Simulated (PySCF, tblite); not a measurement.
# C₃H₁₀GeS₂Si: geometry, infrared bands and NMR shifts

Aim: predict the infrared bands and NMR shifts of C₃H₁₀GeS₂Si (`C=CS[SiH2][GeH2][S]C`).

Programs: tblite 0.8.0 and PySCF 2.14.0, with density-fitted response routines of our own. Each step states its level of theory. These are calculated values for one molecule in the gas phase, unless marked as measured. Atoms are numbered from 0 throughout.

### 1 Starting geometry

17 atoms, charge 0, multiplicity 1; geometry from: force field or distance geometry start.

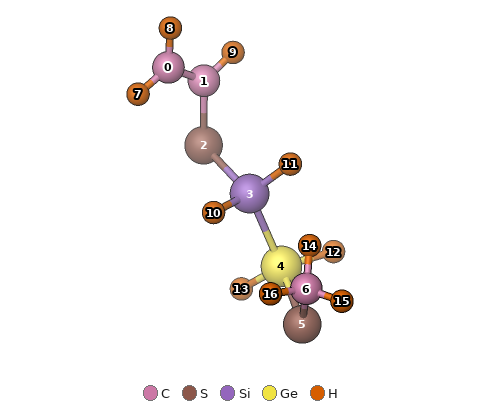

The starting geometry (carbon pink, sulfur brown, silicon purple, germanium yellow, hydrogen orange), atoms numbered.

### 2 Relaxing the molecule with GFN2-xTB

The job: settings as JSON, then the geometry in Å.

```
{"job": {"kind": "relax", "xc": "GFN2-xTB", "basis": "xTB"}, "charge": 0, "multiplicity": 1}
C     -3.609100     1.252000     0.595000
C     -3.239700     0.213700    -0.158900
S     -2.077400    -1.026800     0.471000
Si    -0.120500    -0.285400     0.009700
Ge     1.442600    -2.000300    -0.050000
S      3.429600    -1.044400     0.194900
C      3.203700     0.725700    -0.155300
H     -3.237800     1.397900     1.608800
H     -4.309900     1.963700     0.168200
H     -3.645000     0.114800    -1.155200
H      0.256100     0.623700     1.127000
H     -0.112900     0.530100    -1.197100
H      1.442300    -2.631600    -1.469700
H      1.183200    -3.070700     1.040400
H      2.238300     0.898200    -0.701900
H      4.011400     1.023600    -0.814400
H      3.138100     1.327800     0.776600
```

Run with:

```
> OMP_NUM_THREADS=1 python probes_run.py task.json out
```

The driver reads the jobs from task.json and runs them one after another.

What it wrote:

```text
step      E/eV     max force
  0    -589.55752    1.613
  1    -589.64556    0.827
  2    -589.69383    0.822
  3    -589.72803    0.577
  4    -589.77022    0.386
  5    -589.79215    0.385
  6    -589.80939    0.314
  7    -589.81847    0.213
  8    -589.82561    0.187
  9    -589.83224    0.191
 10    -589.83968    0.205
 11    -589.84559    0.164
 12    -589.84963    0.130
 13    -589.85310    0.120
 14    -589.85720    0.164
 15    -589.86100    0.141
 16    -589.86346    0.121
 17    -589.86500    0.121
 18    -589.86666    0.107
 19    -589.86912    0.149
 20    -589.87213    0.160
 21    -589.87473    0.122
 22    -589.87663    0.102
 23    -589.87845    0.127
 24    -589.88062    0.155
 25    -589.88286    0.137
 26    -589.88452    0.083
 27    -589.88563    0.070
 28    -589.88658    0.084
 29    -589.88749    0.088
 30    -589.88828    0.069
 31    -589.88889    0.057
 32    -589.88933    0.050
 33    -589.88971    0.044
 34    -589.89007    0.061
 35    -589.89044    0.059
 36    -589.89083    0.054
 37    -589.89121    0.055
 38    -589.89156    0.061
 39    -589.89189    0.059
 40    -589.89227    0.069
 41    -589.89271    0.080
 42    -589.89317    0.064
 43    -589.89359    0.057
 44    -589.89402    0.062
 45    -589.89461    0.079
 46    -589.89558    0.101
 47    -589.89709    0.116
 48    -589.89886    0.127
 49    -589.90047    0.097
 50    -589.90209    0.117
 51    -589.90412    0.169
 52    -589.90582    0.237
 53    -589.90951    0.209
 54    -589.91465    0.148
 55    -589.91888    0.157
 56    -589.92294    0.188
 57    -589.92795    0.186
 58    -589.93336    0.193
 59    -589.92416    0.558
 60    -589.93881    0.131
 61    -589.94094    0.111
 62    -589.94449    0.430
 63    -589.95069    0.140
 64    -589.95377    0.131
 65    -589.95243    0.524
 66    -589.96345    0.083
 67    -589.96577    0.076
 68    -589.96693    0.185
 69    -589.96874    0.086
 70    -589.96964    0.083
 71    -589.97275    0.086
 72    -589.97368    0.092
 73    -589.97503    0.099
 74    -589.97761    0.105
 75    -589.97954    0.125
 76    -589.98103    0.114
 77    -589.98233    0.088
 78    -589.98343    0.078
 79    -589.98417    0.068
 80    -589.98493    0.075
 81    -589.98681    0.088
 82    -589.98843    0.089
 83    -589.98943    0.104
 84    -589.99083    0.114
 85    -589.99163    0.085
 86    -589.99258    0.063
 87    -589.99354    0.070
 88    -589.99454    0.074
 89    -589.99570    0.080
 90    -589.99712    0.138
 91    -589.99889    0.154
 92    -590.00161    0.148
 93    -590.00516    0.184
 94    -590.01222    0.247
 95    -590.01720    0.226
 96    -590.02383    0.188
 97    -590.02689    0.165
 98    -590.02968    0.131
 99    -590.03215    0.103
100    -590.03506    0.110
101    -590.03719    0.102
102    -590.03867    0.139
103    -590.04014    0.083
104    -590.04149    0.173
105    -590.04245    0.094
106    -590.04300    0.067
107    -590.04360    0.056
108    -590.04399    0.054
109    -590.04476    0.060
110    -590.04526    0.040
111    -590.04569    0.046
112    -590.04601    0.044
113    -590.04634    0.047
114    -590.04675    0.042
115    -590.04719    0.044
116    -590.04762    0.039
117    -590.04798    0.042
118    -590.04825    0.038
119    -590.04845    0.036
120    -590.04862    0.029
121    -590.04881    0.031
122    -590.04898    0.028
123    -590.04914    0.029
124    -590.04928    0.028
125    -590.04941    0.026
126    -590.04954    0.026
127    -590.04967    0.025
128    -590.04981    0.022
129    -590.04994    0.025
130    -590.05004    0.024
131    -590.05013    0.018
132    -590.05019    0.016
133    -590.05023    0.017
134    -590.05027    0.016
135    -590.05030    0.016
136    -590.05033    0.014
137    -590.05037    0.016
138    -590.05043    0.027
139    -590.05054    0.037
140    -590.05069    0.038
141    -590.05084    0.034
142    -590.05097    0.033
143    -590.05107    0.029
144    -590.05117    0.033
145    -590.05127    0.026
146    -590.05135    0.020
147    -590.05140    0.022
148    -590.05145    0.021
149    -590.05152    0.024
150    -590.05159    0.022
151    -590.05165    0.018
152    -590.05170    0.015
153    -590.05173    0.016
154    -590.05177    0.013
155    -590.05180    0.013
156    -590.05182    0.011
157    -590.05184    0.010
```

Step by step: (not every step is listed)

```csv
step,energy from step 0 (eV),largest force (eV/Å)
0,0.0000,1.6128
1,-0.0880,0.8265
2,-0.1363,0.8224
3,-0.1705,0.5770
4,-0.2127,0.3857
5,-0.2346,0.3852
6,-0.2519,0.3145
7,-0.2610,0.2125
8,-0.2681,0.1871
22,-0.3191,0.1023
36,-0.3333,0.0538
50,-0.3446,0.1169
64,-0.3963,0.1308
78,-0.4259,0.0777
92,-0.4441,0.1477
106,-0.4855,0.0675
120,-0.4911,0.0287
134,-0.4928,0.0163
148,-0.4939,0.0209
152,-0.4942,0.0154
153,-0.4942,0.0158
154,-0.4943,0.0130
155,-0.4943,0.0126
156,-0.4943,0.0109
157,-0.4943,0.0095
```

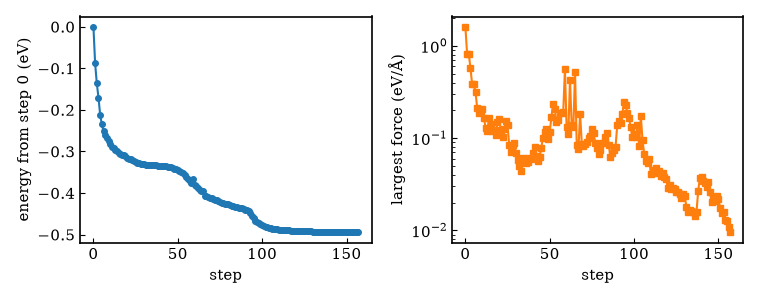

Energy and force, step by step.

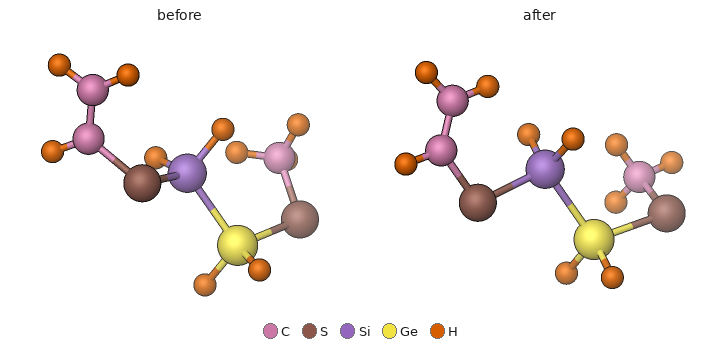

The geometry before (left) and after (right).

Distances of close pairs at the start and the end, largest changes first:

```csv
bond,before (Å),after (Å),change (Å)
C1–S2,1.813,1.753,-0.060
Ge4–H13,1.550,1.509,-0.041
C6–H14,1.123,1.086,-0.037
Si3–Ge4,2.321,2.355,+0.034
Ge4–H12,1.554,1.521,-0.032
Si3–H10,1.489,1.463,-0.026
C6–H16,1.111,1.086,-0.025
C0–C1,1.335,1.320,-0.015
```

The end geometry stands in the next job.

### 3 Infrared spectrum with GFN2-xTB

The job: settings as JSON, then the geometry in Å.

```
{"job": {"kind": "ir", "xc": "GFN2-xTB", "basis": "xTB"}, "charge": 0, "multiplicity": 1}
C     -3.390822     1.267387     0.399688
C     -3.461110     0.060989    -0.131683
S     -2.165257    -1.097445    -0.360696
Si    -0.402791    -0.122791     0.365370
Ge     1.340868    -1.673168     0.043745
S      3.283475    -0.865927     0.747836
C      3.450125     0.537928    -0.410054
H     -2.474783     1.691555     0.770937
H     -4.273624     1.878096     0.478669
H     -4.390524    -0.348220    -0.497571
H     -0.580260     0.223848     1.775431
H     -0.205246     1.109879    -0.404621
H      1.550352    -2.100498    -1.401285
H      1.216627    -2.978785     0.789071
H      3.460389     0.172449    -1.432857
H      4.397718     1.012689    -0.180369
H      2.637867     1.244043    -0.262599
```

What it wrote:

```text
mode    cm-1     km/mol
  1      11.7      1.82
  2      37.3      0.98
  3      50.7      1.03
  4      55.8      5.41
  5      97.2      2.86
  6     100.9      1.67
  7     111.9      1.09
  8     145.2      2.75
  9     166.2      0.65
 10     301.8     31.29
 11     353.3      7.48
 12     391.3     25.19
 13     400.7      9.35
 14     430.2      7.85
 15     526.0    108.32
 16     559.1      9.24
 17     577.7     28.78
 18     602.4    677.75
 19     613.5    166.76
 20     691.3     87.09
 21     707.8     18.12
 22     713.2      3.02
 23     774.1    299.05
 24     844.0    108.53
 25     846.6     11.10
 26     940.5      0.32
 27     951.9      2.32
 28     981.5     14.90
 29    1010.8     13.19
 30    1245.1     24.77
 31    1318.1      0.43
 32    1387.1      3.84
 33    1448.1      8.50
 34    1458.1      8.14
 35    1657.7     74.20
 36    1827.8    330.33
 37    1951.7    368.47
 38    2213.6    246.81
 39    2250.4    175.00
 40    3014.7      7.36
 41    3020.4     10.24
 42    3061.0      2.45
 43    3081.0      3.36
 44    3108.5      6.19
 45    3137.5     37.90
```

The strongest bands and the atoms that carry them (share of the mass-weighted mode):

```csv
cm⁻¹,km/mol,atoms
602,677.8,"H13 66 %, H10 14 %"
614,166.8,"H12 63 %, H11 20 %"
774,299.1,"H11 43 %, H10 42 %"
844,108.5,"H13 44 %, H12 43 %"
1828,330.3,H12 89 %
1952,368.5,H13 89 %
2214,246.8,H11 95 %
2250,175.0,H10 95 %
```

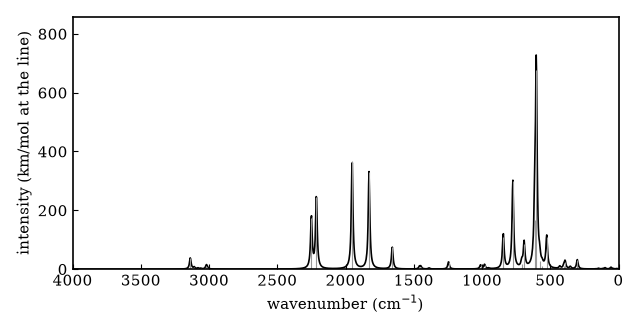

The infrared spectrum from these modes, unscaled. Lines are broadened to a width of 14 cm⁻¹ (Lorentzian).

### 4 Nuclear shieldings: PBE0/pcSseg-1

Same as in step 3 but for these lines:

```diff
@@ -1,2 +1,2 @@
-{"job": {"kind": "ir", "xc": "GFN2-xTB", "basis": "xTB"}, "charge": 0, "multiplicity": 1}
+{"job": {"kind": "nmr", "xc": "PBE0", "basis": "pcSseg-1"}, "charge": 0, "multiplicity": 1}
 C     -3.390822     1.267387     0.399688
```

Method: GIAO PBE0/pcSseg-1 NMR shielding, non-relativistic, gas phase.

What it wrote:

```text
coarse grid: 66720 points
cycle   1  E = -3282.0636372604  dE = -1.179e-01  |g| = 9.126e-01  |ddm| = 3.936e+00
cycle   2  E = -3282.0259453656  dE =  3.769e-02  |g| = 9.616e-01  |ddm| = 1.231e+00
cycle   3  E = -3282.1373269654  dE = -1.114e-01  |g| = 1.162e-01  |ddm| = 8.360e-01
cycle   4  E = -3282.1402106089  dE = -2.884e-03  |g| = 4.328e-02  |ddm| = 1.960e-01
cycle   5  E = -3282.1407652565  dE = -5.546e-04  |g| = 1.159e-02  |ddm| = 6.537e-02
cycle   6  E = -3282.1407977658  dE = -3.251e-05  |g| = 3.482e-03  |ddm| = 1.387e-02
cycle   7  E = -3282.1408007327  dE = -2.967e-06  |g| = 1.014e-03  |ddm| = 3.754e-03
final grid: 135800 points
cycle   8  E = -3282.1408154519  dE =  1.733e-07  |g| = 1.398e-03  |ddm| = 2.706e-03
cycle   9  E = -3282.1408148054  dE =  6.465e-07  |g| = 2.117e-03  |ddm| = 2.987e-03
cycle  10  E = -3282.1408159376  dE = -1.132e-06  |g| = 2.063e-04  |ddm| = 1.811e-03
cycle  11  E = -3282.1408159491  dE = -1.150e-08  |g| = 2.657e-05  |ddm| = 2.369e-04
cycle  12  E = -3282.1408159493  dE = -1.896e-10  |g| = 5.340e-06  |ddm| = 4.108e-05
converged SCF energy = -3282.1408159493

GIAO shielding tensors (ppm)
atom      isotropic    diamagn.    paramagn.     s11        s22        s33       span
  0 C       68.717     256.283    -187.566    -38.124     78.257    166.020    204.144
  1 C       47.759     258.067    -210.308    -63.377     52.342    154.312    217.689
  2 S      613.427    1060.355    -446.927    414.930    554.878    870.474    455.544
  3 Si     418.761     880.751    -461.991    380.249    411.199    464.833     84.584
  4 Ge    1494.411    2758.850   -1264.439   1349.653   1463.347   1670.234    320.581
  5 S      715.326    1057.170    -341.844    599.263    653.634    893.080    293.816
  6 C      169.799     251.006     -81.206    158.636    162.035    188.727     30.092
  7 H       26.456      32.550      -6.094     23.830     24.136     31.401      7.572
  8 H       26.084      26.101      -0.017     23.645     24.478     30.128      6.483
  9 H       25.217      27.607      -2.391     21.302     24.848     29.500      8.197
 10 H       27.034      29.694      -2.660     22.638     26.099     32.366      9.728
 11 H       26.813      30.503      -3.690     21.942     26.782     31.714      9.772
 12 H       26.833      30.327      -3.494     19.235     23.150     38.113     18.878
 13 H       26.998      29.654      -2.656     19.572     22.707     38.715     19.143
 14 H       29.669      30.165      -0.496     24.430     27.374     37.201     12.771
 15 H       29.602      27.775       1.827     23.682     26.286     38.837     15.155
 16 H       29.647      32.084      -2.436     23.056     29.222     36.664     13.608
```

Wall time 2.9 min (1 thread of Intel Xeon at 2.50GHz, shared host); peak memory 0.9 GiB.

The references, computed at this level on geometries of the same kind, shield at (ppm): 1H TMS 31.72, 13C TMS 186.9, 29Si TMS 349.2, 33S CS2 504, 73Ge GeMe4 1331. Their shielding less the atom's gives the shift. The references are single molecules in the gas phase. Atoms listed in one row are averaged.

```csv
atoms,environment,σ (ppm),δ (ppm)
C1,alkene CH,47.8,139.2
C0,terminal =CH2 carbon,68.7,118.2
C6,methyl carbon bonded to S,169.8,17.1
H9,hydrogen on an alkene CH,25.22,6.50
H8,hydrogen on a terminal =CH2 carbon,26.08,5.63
H7,hydrogen on a terminal =CH2 carbon,26.46,5.26
"H12, H13","hydrogen on a germanium bonded to S, Si",26.92,4.80
"H10, H11","hydrogen on a silicon bonded to Ge, S",26.92,4.79
"H14, H15, H16",hydrogen on a methyl carbon bonded to S,29.64,2.08
S2,"sulfur bonded to C, Si",613,-110
S5,"sulfur bonded to C, Ge",715,-212
Si3,"silicon bonded to Ge, S, 2 H",418.8,-69.6
Ge4,"germanium bonded to S, Si, 2 H",1494,-163
```

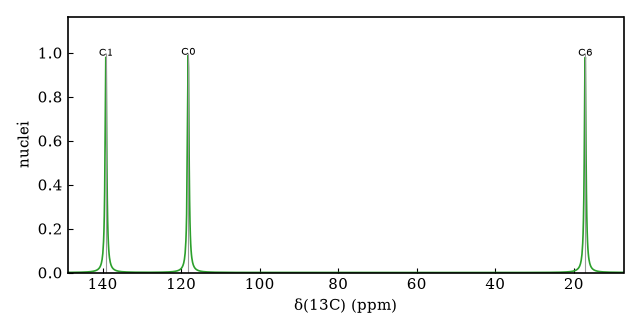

13C lines at the computed shifts, without couplings. Lines are broadened to a width of 0.49 ppm (Lorentzian).

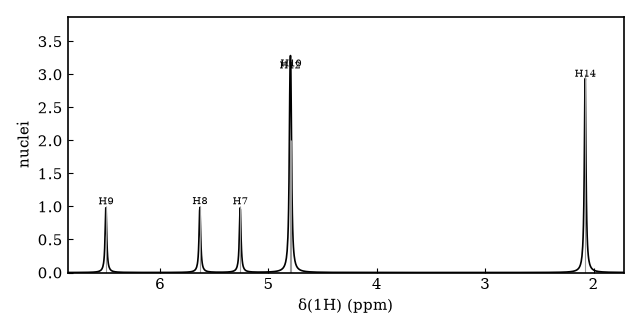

1H lines at the computed shifts, without couplings. Lines are broadened to a width of 0.02 ppm (Lorentzian).

The run also stored atomic charges by several schemes (e):

```csv
atoms,Mulliken,IAO,Hirshfeld,ESP fit
C0,-0.18,-0.34,-0.11,-0.47
C1,-0.28,-0.24,-0.06,-0.08
S2,-0.21,-0.10,-0.07,-0.24
Si3,0.47,0.39,0.22,0.29
Ge4,-0.11,0.31,0.22,0.10
S5,-0.22,-0.15,-0.10,-0.23
C6,-0.39,-0.50,-0.12,-0.36
```

Hirshfeld charges:

C0 -0.11; C1 -0.06; S2 -0.07; Si3 0.22; Ge4 0.22; S5 -0.10; C6 -0.12; H7 0.04; H8 0.05; H9 0.06; H10 -0.07; H11 -0.07; H12 -0.07; H13 -0.06; H14 0.04; H15 0.05; H16 0.04

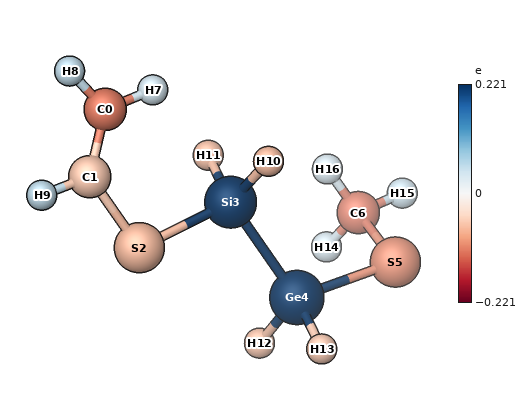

Hirshfeld charges, as colours on the atoms.

Mayer bond orders: C0–C1 1.92, C1–S2 1.06, S2–Si3 0.95, Si3–Ge4 0.87, Ge4–S5 1.01, S5–C6 0.98.

### 5 Outcome

| quantity | value |
| --- | --- |
| strongest single infrared mode (GFN2-xTB) | 602 cm⁻¹, 678 km/mol |
| zero-point energy (GFN2-xTB) | 70.3 kcal/mol |
| 13C shifts against TMS (PBE0/pcSseg-1) | 139.2, 118.2, 17.1 ppm |
| 1H shifts against TMS (PBE0/pcSseg-1, means over atoms taken as alike) | 6.50, 5.63, 5.26, 4.80, 4.79, 2.08 ppm |
| 33S shifts against CS2 (PBE0/pcSseg-1) | -110, -212 ppm |
| 29Si shifts against TMS (PBE0/pcSseg-1) | -69.6 ppm |
| 73Ge shifts against GeMe4 (PBE0/pcSseg-1) | -163 ppm |

Relaxing lowered the energy by 0.494 eV in 157 steps; the close pair that moved most is C1–S2, from 1.813 to 1.753 Å. All 45 modes are real, so the xTB geometry is a minimum. The strongest single mode, at 602 cm⁻¹, moves mainly H13. GFN2-xTB is a fitted tight-binding method: band positions and strengths are rough. Its intensities can rank the bands wrongly. C1 (alkene CH) lies farthest downfield among carbon, at 139.2 ppm; the olefinic region. H9 (hydrogen on an alkene CH) lies farthest downfield among hydrogen, at 6.50 ppm; olefinic region. At PBE0/pcSseg-1: The largest span, 456 ppm, is at S2, where the paramagnetic term is -447 ppm. Spin-orbit coupling is left out, which matters for shieldings and couplings at and beside the heavy atoms.
